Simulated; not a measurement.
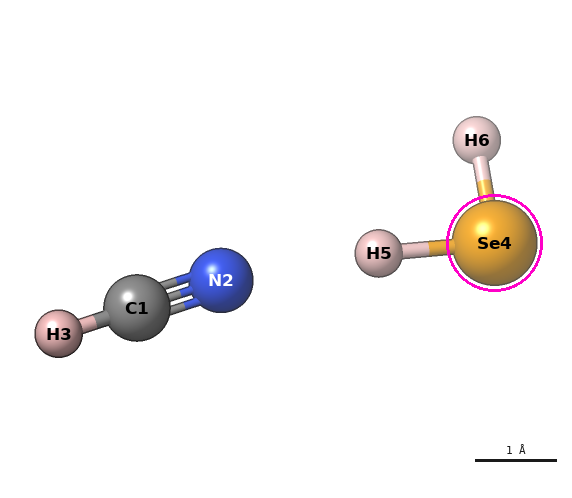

The picture comes from a calculation with the program.

Orthographic view. Depth is shown by fading: the farther an atom, the more it takes the colour of the background. Geometry: a pair of rigid molecules at a changed separation.

> Which atoms are bonded to the circled atom?

The circled atom is Se4; it is bonded to H5, H6.

> Which atom is farthest from the viewer?

H6, 1.2 Å behind the mean position.

> Which two atoms are farthest apart in space?

H3 and H6, 6.09 Å.

Time and hardware: the PBE-D4/def2-TZVPPD run behind this (6 atoms in its input) needed 1.5 s of wall time on 2 threads of Intel Xeon Platinum 8559C. The host was shared with other jobs. The program was a development build.
